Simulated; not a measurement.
## (CdSe)1(MgSe)3 [001] superlattice, started as zinc blende: phonon inputs changed

Which inputs matter for the phonons of (CdSe)1(MgSe)3 [001] superlattice, started as zinc blende, and which break the run?

Main program and level: unnamed code; DFT PBEsol, scalar-relativistic, plane waves, PAW.

The structure was built from a prototype and need not be the compound's stable phase.

## 1. Starting point

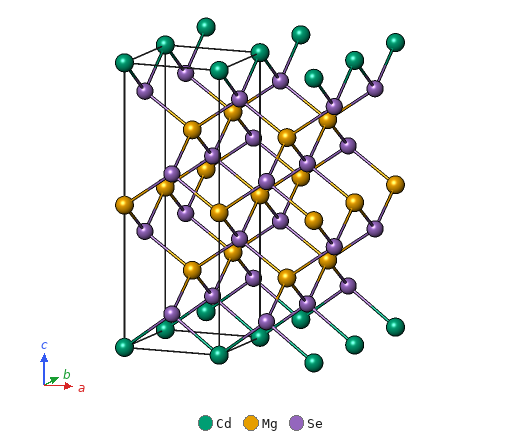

Start, viewed slightly off an axis; cadmium teal, magnesium orange, selenium purple. 2×2×1 cells are drawn. Some periodic images of atoms are drawn too.

## 2. Linear response at the zone centre

The cell comes from relaxations at this level that are not shown. The zone centre is the only wavevector solved here; it holds the modes that light can see, as far as symmetry allows. The response to a homogeneous field gives the Born charges and the dielectric tensor, and its change with displacement the Raman tensors.

Input file input.yaml:

```yaml
crystal:
  lattice:
    - [2.9924580906, 2.9924580906, 0.0]
    - [-2.9924580906, 2.9924580906, 0.0]
    - [0.0, 0.0, 11.8967883863]
  atoms:
    - { symbol: Cd, position: [0.0, 0.0, 0.0] }
    - { symbol: Mg, position: [0.5, 0.5, 0.2533824513] }
    - { symbol: Mg, position: [0.0, 0.0, 0.5] }
    - { symbol: Mg, position: [0.5, 0.5, 0.7466175487] }
    - { symbol: Se, position: [0.5, 0.0, 0.1310494162] }
    - { symbol: Se, position: [0.0, 0.5, 0.3766632789] }
    - { symbol: Se, position: [0.5, 0.0, 0.6233367211] }
    - { symbol: Se, position: [0.0, 0.5, 0.8689505838] }
kpoints:
  mp_grid: { grid: [8, 8, 2] }
hamiltonian:
  xc: pbesol
scf:
  occupations: { method: fixed }
output:
  eigenvalues: true
phonons:
  method: dfpt
  dielectric: true
  rigid_motions: translations
  raman: true
```

Command:

```console
> dft run input.yaml --threads 8 --pin off --max-ram 14336MiB --backend cpu --events-out ev --progress --plain --runs-dir out
```

Numbers of over 12 decimals in the logs are rounded to 6 here.

The program printed:

```text
Engine: dft, x86_64-unknown-linux-gnu
Pseudopotentials: kind: paw
Pseudopotential: Cd, paw, valence charge 20, recommended cutoff 420 eV (normal), Cd.paw
Pseudopotential: Mg, paw, valence charge 10, recommended cutoff 420 eV (normal), Mg.paw
Pseudopotential: Se, paw, valence charge 16, recommended cutoff 420 eV (normal), Se.paw
Functional definition: PBEsol
  exchange = pbesol_x
  correlation = pbesol_c
Crystal: 8 atoms, lattice volume = 213.067 Å³
Basis set: ecut = 420 eV, 4127 PW (Γ), exchange–correlation on 60×60×160 points (8 copies of the dense FFT grid, shifted against one another)
Bands: 69, of which v1, the nominal top of the filled ones, is band 57 counted from 1 (56 counted from 0)
Symmetry: 8 space group operations
k-points: 68 of 128 (irreducible under 1 space group operation, time reversal used)
Non-local potential: Cd, projectors of the file, l = 0: 3, l = 1: 2, l = 2: 2, l = 3: 1
Non-local potential: Mg, projectors of the file, l = 0: 3, l = 1: 2, l = 2: 1
Non-local potential: Se, projectors of the file, l = 0: 2, l = 1: 2, l = 2: 3, l = 3: 1
PAW form: soft (Blöchl's): semilocal exchange-correlation on the pseudo side does not see the compensation charge
PAW frozen core: Cd, regenerated for the run's functional, and the local potential with it (the file was generated under x = pbe(κ = 0.804, μ = 0.219515), c = pbe(β = 0.066725))
PAW frozen core: Mg, regenerated for the run's functional, and the local potential with it (the file was generated under x = pbe(κ = 0.804, μ = 0.219515), c = pbe(β = 0.066725))
PAW frozen core: Se, regenerated for the run's functional, and the local potential with it (the file was generated under x = pbe(κ = 0.804, μ = 0.219515), c = pbe(β = 0.066725))
PAW one-centre angular grid: Cd, 590 points (default); XC on 64 Gauss nodes
PAW one-centre angular grid: Mg, 110 points (default); XC on 64 Gauss nodes
PAW one-centre angular grid: Se, 590 points (default); XC on 64 Gauss nodes
Initial density: superposition of atomic densities (neutral atoms: chi_scale 0, normalization atom), corrected by the library's trained network
Initial wavefunctions: pseudopotential atomic-orbital guess
Functional: x = pbesol(κ = 0.804, μ = 0.123457), c = pbesol(β = 0.046)
SCF iter   1: F=—  HF=-35625.455302 eV  |F-HF|=—  |Δ(HF+E_count)|=         —  Δρ=2.89e-3  dr2=2.64e-2  ethr=1.77e-3  ⟨swp⟩=5.0  Hψ=14041  notcnv=0  defer=631
preconditioner: auto → Resta (q_TF=auto, 2.458 Å⁻¹)  ε∞=3.4  [insulator: Δε(μ)=1.824 eV  Ē_g=10.599 eV  n_scr=56 (ndim 8)  ℏωp=16.5 eV  f_vac=0.147  ε∞_Penn≈3.4]
SCF iter   2: F=—  HF=-35625.449030 eV  |F-HF|=—  |Δ(HF+E_count)|=   6.27e-3  Δρ=1.21e-3  dr2=4.97e-3  ethr=2.32e-5  ⟨swp⟩=3.0  Hψ=9448  notcnv=0  defer=680
SCF iter   3: F=—  HF=-35625.448344 eV  |F-HF|=—  |Δ(HF+E_count)|=   6.86e-4  Δρ=4.64e-4  dr2=7.23e-4  ethr=4.36e-6  ⟨swp⟩=2.0  Hψ=5233  notcnv=0  defer=680
SCF iter   4: F=—  HF=-35625.448470 eV  |F-HF|=—  |Δ(HF+E_count)|=   1.25e-4  Δρ=1.37e-4  dr2=5.06e-5  ethr=6.35e-7  ⟨swp⟩=2.0  Hψ=5819  notcnv=0  defer=680
SCF iter   5: F=—  HF=-35625.448505 eV  |F-HF|=—  |Δ(HF+E_count)|=   3.55e-5  Δρ=3.85e-5  dr2=3.78e-6  ethr=4.44e-8  ⟨swp⟩=2.0  Hψ=7681  notcnv=0  defer=431
SCF iter   6: F=—  HF=-35625.448483 eV  |F-HF|=—  |Δ(HF+E_count)|=   2.23e-5  Δρ=1.52e-5  dr2=5.25e-7  ethr=3.31e-9  ⟨swp⟩=2.0  Hψ=7681  notcnv=0  defer=415
SCF iter   7: F=—  HF=-35625.448483 eV  |F-HF|=—  |Δ(HF+E_count)|=   6.58e-7  Δρ=6.27e-6  dr2=8.17e-8  ethr=4.61e-10  ⟨swp⟩=2.0  Hψ=7885  notcnv=0  defer=415
SCF iter   8: F=—  HF=-35625.448483 eV  |F-HF|=—  |Δ(HF+E_count)|=   5.20e-8  Δρ=1.43e-6  dr2=4.42e-9  ethr=7.16e-11  ⟨swp⟩=2.0  Hψ=7885  notcnv=0  defer=415
SCF iter   9: F=—  HF=-35625.448483 eV  |F-HF|=—  |Δ(HF+E_count)|=   8.52e-9  Δρ=3.89e-7  dr2=4.84e-10  ethr=3.88e-12  ⟨swp⟩=2.0  Hψ=6999  notcnv=0  defer=415
SCF iter  10: F=-35625.448483 eV  HF=-35625.448483 eV  |F-HF|=2.18e-11  |Δ(HF+E_count)|=  4.15e-10  Δρ=1.63e-7  dr2=7.94e-11  ethr=1.00e-12  ⟨swp⟩=13.7  Hψ=31160  notcnv=0
SCF 1 converged in 10 iterations: F = -35625.448483 eV  dr2 = 7.94e-11
  greatest PAW one-centre occupation: 1.000 electrons in one spin orbital (limit 2), on the Cd atom at site 0 (counted from 0), in its partial waves of l = 0
DFPT response loops at Γ: preconditioner auto → Resta (q_TF=auto, 2.458 Å⁻¹)  ε∞=5.7 (no band partly filled); β = 1.00, the filter's whole step (`scf.mixing.beta` (0.50) is not read by the response loops at its default; to damp them type it under 1.00, their step now; it binds the ground state too); Broyden in place of MSR1
── the response to a field inside a basis, on 10×10×4 k-points: an SCF that follows is theirs, and a resumed run solves both again ──
Bands: 58, of which v1, the nominal top of the filled ones, is band 57 counted from 1 (56 counted from 0)
k-points: 30
Initial density: handed on by an earlier stage of this run
Initial wavefunctions: pseudopotential atomic-orbital guess (no wavefunctions were taken with the density)
Eigensolver: Dense (30 Hₖ)
SCF iter   1: F=—  HF=-35625.223122 eV  |F-HF|=—  |Δ(HF+E_count)|=         —  Δρ=3.44e-4  dr2=9.80e-5  ethr=1.00e-1
preconditioner: auto → Resta (q_TF=auto, 2.458 Å⁻¹)  ε∞=4.8  [insulator: Δε(μ)=1.973 eV  Ē_g=8.411 eV  n_scr=56 (ndim 8)  ℏωp=16.5 eV  f_vac=0.135  ε∞_Penn≈4.8]
SCF iter   2: F=—  HF=-35625.223181 eV  |F-HF|=—  |Δ(HF+E_count)|=   5.89e-5  Δρ=1.87e-4  dr2=3.38e-5  ethr=8.59e-8
SCF iter   3: F=—  HF=-35625.223216 eV  |F-HF|=—  |Δ(HF+E_count)|=   3.42e-5  Δρ=5.46e-5  dr2=4.63e-6  ethr=2.97e-8
SCF iter   4: F=—  HF=-35625.223219 eV  |F-HF|=—  |Δ(HF+E_count)|=   2.99e-6  Δρ=1.15e-5  dr2=3.19e-7  ethr=4.06e-9
SCF iter   5: F=—  HF=-35625.223219 eV  |F-HF|=—  |Δ(HF+E_count)|=   3.74e-7  Δρ=3.25e-6  dr2=2.98e-8  ethr=2.80e-10
SCF iter   6: F=—  HF=-35625.223219 eV  |F-HF|=—  |Δ(HF+E_count)|=   1.84e-8  Δρ=1.41e-6  dr2=5.41e-9  ethr=2.61e-11
SCF iter   7: F=—  HF=-35625.223219 eV  |F-HF|=—  |Δ(HF+E_count)|=   4.61e-9  Δρ=3.39e-7  dr2=3.17e-10  ethr=4.74e-12
SCF iter   8: F=-35625.223219 eV  HF=-35625.223219 eV  |F-HF|=2.91e-11  |Δ(HF+E_count)|=  2.69e-10  Δρ=1.08e-7  dr2=3.01e-11  ethr=1.00e-12
SCF 1 converged in 8 iterations: F = -35625.223219 eV  dr2 = 3.01e-11
DFPT response loops at Γ: preconditioner auto → Resta (q_TF=auto, 2.458 Å⁻¹)  ε∞=5.5 (no band partly filled); β = 1.00, the filter's whole step (`scf.mixing.beta` (0.50) is not read by the response loops at its default; to damp them type it under 1.00, their step now; it binds the ground state too); Broyden in place of MSR1
DFPT response loops at Γ: mixed as the last ones told, above
WARN: field response: ε∞ stands inside a basis, on 10×10×4 points; the force constants stand on the 8×8×2 k-mesh, whose period is 10.04 times the interband length at k = (0.0000, 0.0000, 0.0000), direct gap 1.864 eV, under 14: take them and everything formed from them as unconverged, and compare with a denser kpoints.mp_grid
SCF converged after 10 iterations
Free energy (F): -35625.448483 eV
Harris-Foulkes:  -35625.448483 eV  (|F-HF|=2.18e-11)
Internal energy: -35625.448483 eV  (E = F + TS)
E sigma→0 (E₀):  -35625.448483 eV
Fermi energy:    5.050471 eV
--- Per-component energies (eV) ---
  E_band       = -3228.125414
  E_kinetic    = 1210.691608
  E_local      = -20104.397301  (includes V_loc(G=0)·N_el)
  E_nonlocal   = -2048.614626
  E_hartree    = 9093.564811
  E_xc         = -676.655534
  E_vxc        = -727.473415  (∫ρ·V_xc dr)
  E_paw        = -12327.343705  (= ΣΔE_a)
  E_vpaw       = 254.541153  (= ΣTr[D̂ρ^β])
  E_aug_tail   = -0.002342  (compensation charges beyond the density's cutoff)
  E_ewald      = -10777.243742
  E_core_change = 4.552348  (= ΣΔE_core)
  E_smearing   = -0.000000  (= −TS)
  E_closure    = 0.000000  (closes the sum)
  Σ components = -35625.448483   (vs F -35625.448483, Δ=0.00e0)
--- Band table (eV; the first three rows and the last of 68) ---
  k-point 0: bands = [... 53 lower, 4.2874, 4.9648, 5.0505, 5.0505, 6.9142, 8.2319, 9.1854, 9.2069, ... 8 higher]
  k-point 1: bands = [... 53 lower, 4.5485, 4.5485, 4.9514, 4.9514, 7.7845, 8.2207, 8.5061, 8.7758, ... 8 higher]
  k-point 2: bands = [... 53 lower, 4.3178, 4.5322, 4.8459, 5.0310, 7.5059, 8.5371, 9.2876, 9.3942, ... 8 higher]
  k-point 67: bands = [... 53 lower, 3.4637, 3.4907, 3.5290, 3.5290, 8.7875, 8.7875, 9.0757, 9.0757, ... 8 higher]
--- Phonons (Γ-DFPT): 10 representative perturbations + reference, on 68 of 128 k-points (Σ response iterations 36) ---
  k mesh reduced under 1 symmetry operation, with k and −k counted as one. Each operation leaves every solved perturbation unchanged. A smaller set is not considered because the run solves the response to a homogeneous field
  ASR residual: 6.123e-5 → 0.000e0 eV/Å²; symmetrization residual: 1.178e-5 eV/Å²
  ASR residual per site (eV/Å²): 2.12e-5 1.55e-5 4.12e-5 1.55e-5 2.61e-5 6.12e-5 6.12e-5 2.61e-5
  Γ frequencies (cm⁻¹): 0.00 0.00 0.00 44.32 44.32 58.70 58.70 70.64 70.64 94.27 114.65 166.98 173.10 173.10 180.56 261.36 261.36 265.22 265.22 273.89 273.89 276.66 311.80 317.94
  ε∞ (high-frequency dielectric tensor):
        5.351552     0.000000     0.000000
        0.000000     5.351552    -0.000000
        0.000000    -0.000000     5.266405
  ε⁰ (static dielectric tensor: ions relaxed, cell fixed):
        8.032113     0.000000     0.000000
        0.000000     8.032113     0.000000
        0.000000     0.000000     7.907008
  ε⁰ − ε∞ (ionic part):
        2.680560     0.000000     0.000000
        0.000000     2.680560     0.000000
        0.000000     0.000000     2.640603
  softest optical mode at Γ: 44.32 cm⁻¹; the repairs (sum rule, projections) moved no ω² at Γ by more than (1.90 cm⁻¹)²
  Born effective charges Z* (e; rows j = field, columns β = displacement):
    site 0:
         2.17495   -0.00000   -0.00000
        -0.00000    2.17495   -0.00000
         0.00000   -0.00000    1.82213
    site 1:
         1.86882   -0.04827   -0.00000
        -0.04827    1.86882   -0.00000
        -0.00000   -0.00000    1.95394
    site 2:
         1.90391   -0.00000   -0.00000
        -0.00000    1.90391   -0.00000
         0.00000   -0.00000    2.05722
    site 3:
         1.86882    0.04827   -0.00000
         0.04827    1.86882   -0.00000
         0.00000   -0.00000    1.95394
    site 4:
        -1.97227   -0.11942   -0.00000
        -0.11942   -1.97227    0.00000
         0.00000    0.00000   -1.86003
    site 5:
        -1.93598   -0.00125   -0.00000
        -0.00125   -1.93598    0.00000
         0.00000    0.00000   -2.03358
    site 6:
        -1.93598    0.00125    0.00000
         0.00125   -1.93598    0.00000
         0.00000    0.00000   -2.03358
    site 7:
        -1.97227    0.11942    0.00000
         0.11942   -1.97227    0.00000
        -0.00000    0.00000   -1.86003
  Z* charge neutrality: 2.124e-2 e pre-enforcement
  solved inside a basis spanned on kpoints, on 10×10×4 k-points transformed towards the longest dipole: ε∞ is read to err by 2.5e-2, Z* by 2.5e-2 e (field_mesh: kpoints solves on kpoints); Z* is corrected for what the basis lacks
  Raman tensors (in the event stream and the table raman_tensors.tsv): an entry may err by 4.5e-1 Å², one of the second-order susceptibility by 2.3e0 pm/V (basis, points and sum rule); their sum over the sites missed zero by 2.049e-3 Å² ahead of its enforcement
  optical modes at Γ without the LO–TO term, one row a degenerate level:
      ω (cm⁻¹)  modes    IR ((D/Å)²/amu)  static Raman (Å⁴/amu)  depolarisation
         44.32      2             0.0512                 4.0271           0.750
         58.70      2             0.0024                 2.9454           0.750
         70.64      2             0.0132                 2.0213           0.750
         94.27      1             0.0693                 0.0014           0.750
        114.65      1             0.0000                 5.1556           0.061
        166.98      1             0.0000                 3.1797           0.121
        173.10      2             4.1718                 1.0655           0.750
        180.56      1             2.4484                 0.0385           0.750
        261.36      2             0.0691                 0.0033           0.750
        265.22      2            10.8318                27.7861           0.750
        273.89      2            15.8953                10.1951           0.750
        276.66      1            13.7666                 4.6898           0.750
        311.80      1             0.1000                 0.0270           0.750
        317.94      1             0.0000                 4.7938           0.090
  optical modes at Γ + LO–TO along q̂ = [1.0000, 0.0000, 0.0000]:
      ω (cm⁻¹)  modes    IR ((D/Å)²/amu)  static Raman (Å⁴/amu)  depolarisation
         44.32      1             0.0256                 2.0135           0.750
         44.68      1             0.0114                 1.8359           0.750
         58.70      1             0.0012                 1.4727           0.750
         58.72      1             0.0006                 1.4956           0.750
         70.64      1             0.0066                 1.0107           0.750
         70.70      1             0.0029                 0.9587           0.750
         94.27      1             0.0693                 0.0014           0.750
        114.65      1             0.0000                 5.1556           0.061
        166.98      1             0.0000                 3.1797           0.121
        173.10      1             2.0859                 0.5328           0.750
        179.94      1             0.7816                 1.0609           0.750
        180.56      1             2.4484                 0.0385           0.750
        261.36      1             0.0345                 0.0016           0.750
        261.38      1             0.0005                 0.0571           0.750
        265.22      1             5.4159                13.8930           0.750
        268.43      1             0.1038                 4.4571           0.750
        273.89      1             7.9476                 5.0976           0.750
        276.66      1            13.7666                 4.6898           0.750
        311.80      1             0.1000                 0.0270           0.750
        316.01      1            14.6165                65.8938           0.750
        317.94      1             0.0000                 4.7938           0.090
  optical modes at Γ + LO–TO along q̂ = [0.0000, 1.0000, 0.0000]:
      ω (cm⁻¹)  modes    IR ((D/Å)²/amu)  static Raman (Å⁴/amu)  depolarisation
         44.32      1             0.0256                 2.0135           0.750
         44.68      1             0.0114                 1.8359           0.750
         58.70      1             0.0012                 1.4727           0.750
         58.72      1             0.0006                 1.4956           0.750
         70.64      1             0.0066                 1.0107           0.750
         70.70      1             0.0029                 0.9587           0.750
         94.27      1             0.0693                 0.0014           0.750
        114.65      1             0.0000                 5.1556           0.061
        166.98      1             0.0000                 3.1797           0.121
        173.10      1             2.0859                 0.5328           0.750
        179.94      1             0.7816                 1.0609           0.750
        180.56      1             2.4484                 0.0385           0.750
        261.36      1             0.0345                 0.0016           0.750
        261.38      1             0.0005                 0.0571           0.750
        265.22      1             5.4159                13.8930           0.750
        268.43      1             0.1038                 4.4571           0.750
        273.89      1             7.9476                 5.0976           0.750
        276.66      1            13.7666                 4.6898           0.750
        311.80      1             0.1000                 0.0270           0.750
        316.01      1            14.6165                65.8938           0.750
        317.94      1             0.0000                 4.7938           0.090
  optical modes at Γ + LO–TO along q̂ = [0.0000, 0.0000, 1.0000]:
      ω (cm⁻¹)  modes    IR ((D/Å)²/amu)  static Raman (Å⁴/amu)  depolarisation
         44.32      2             0.0512                 4.0271           0.750
         58.70      2             0.0024                 2.9454           0.750
         70.64      2             0.0132                 2.0213           0.750
         94.71      1             0.0275                 0.0314           0.750
        114.65      1             0.0000                 5.1556           0.061
        166.98      1             0.0000                 3.1797           0.121
        173.10      2             4.1718                 1.0655           0.750
        188.28      1             0.8915                 0.7622           0.750
        261.36      2             0.0691                 0.0033           0.750
        265.22      2            10.8318                27.7861           0.750
        273.89      2            15.8953                10.1951           0.750
        310.98      1             0.6643                 2.7879           0.750
        317.94      1             0.0000                 4.7938           0.090
        324.44      1            14.8011                38.6905           0.750
```

Wall time 5.2 min (8 threads of Intel Xeon 6975P-C (Granite Rapids), shared host); peak memory 4.2 GiB.

Reading the cycles: dr2 is the Hartree energy of the density residual (eV), the measure of convergence; HF is the Harris–Foulkes estimate of the energy, which meets the free energy F at convergence.

Numbers from this step:

```yaml
gap_on_the_k_mesh: 1.864 eV
volume_per_atom: 26.63 Å³
sum_rule_residual_before_enforcement: 6.12e-5 eV/Å²
miss_of_the_charge_sum_rule: 0.02124 e
estimated_error_of_the_dielectric_tensor: 0.02489
estimated_error_of_the_born_charges: 0.02495 e
point_group: -42m
highest_optical_mode_at_the_zone_centre_no_lo_to_term: 317.9 cm⁻¹
lowest_optical_zone_centre_mode: 44.32 cm⁻¹
mean_high_frequency_dielectric_constant: 5.323
largest_born_charge_third_of_the_trace: 2.057 e
mean_static_dielectric_constant: 7.990
top_of_the_zone_centre_spectrum_with_the_field: 324.4 cm⁻¹
```

[end of part 1 of 2]

[Logs are printed without paths, hosts, clocks, repeated set-up lines and the standing remarks that a program may print on its own settings, such as how far it seeks lower states.]

[Hosts, paths, dates, database ids (printed as entryN), source tags and the programs' standing remarks are cut or masked in the printed files.]
